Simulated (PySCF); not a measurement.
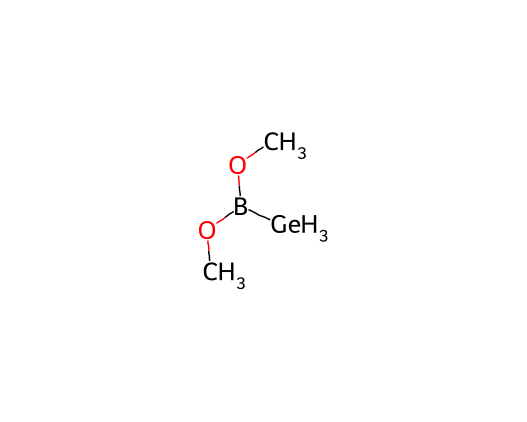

(Drawn from a calculation with PySCF.)

**Give its SMILES.**

CO[B]([GeH3])OC

**Give the formula, hydrogens included.**

C2H9BGeO2.

Time and hardware: the PBE0-D3(BJ)/def2-SVP geometry optimisation behind this (15 atoms in its input) took 42 s of wall time on one thread (processor not recorded).
